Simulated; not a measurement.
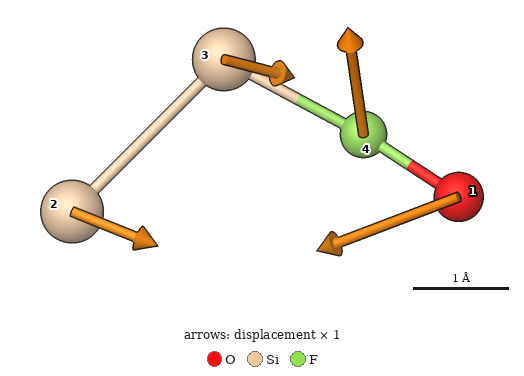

A relaxation of Si2OF (charge −1). The starting structure is drawn; orange arrows show the displacements, at their true length. The two geometries are superimposed by the best rigid fit.

Style: ball-and-stick. Shown face on.

The calculation used RKS PBE-D4/def2-SVPD. Settings: force threshold 0.03 eV/Å; at most 250 steps.

Q: What did the optimiser do to the structure, and how much energy did it gain?

A: O1 moves most after the best rigid fit: 1.76 Å. Largest moves by element: O 1.76 Å, F 1.54 Å, Si 1.02 Å. Some distances before and after: O1–Si2 4.100 → 1.722 Å, O1–F4 1.260 → 2.744 Å, O1–Si3 2.888 → 1.851 Å, Si2–Si3 2.264 → 2.393 Å. New bonds form: O1–Si2 (4.10 → 1.72 Å). Bonds break: O1–F4 (1.26 → 2.74 Å). Among the angles between lasting bonds that change: Si2–Si3–F4 106.6° → 98.3°. Over 18 geometry steps the energy falls by 228.6 kcal/mol. The largest force component goes from 10 to 0.0062 eV/Å.

Run time: the run behind this (4 atoms in its input) took 32 s of wall time on 2 threads of Arm Neoverse V1. The command was `dft run in.yaml --threads 2 --pin off --events-out ev --progress --plain --max-ram 4352MiB`. The host was shared, so the time is rough. The program was a development build.
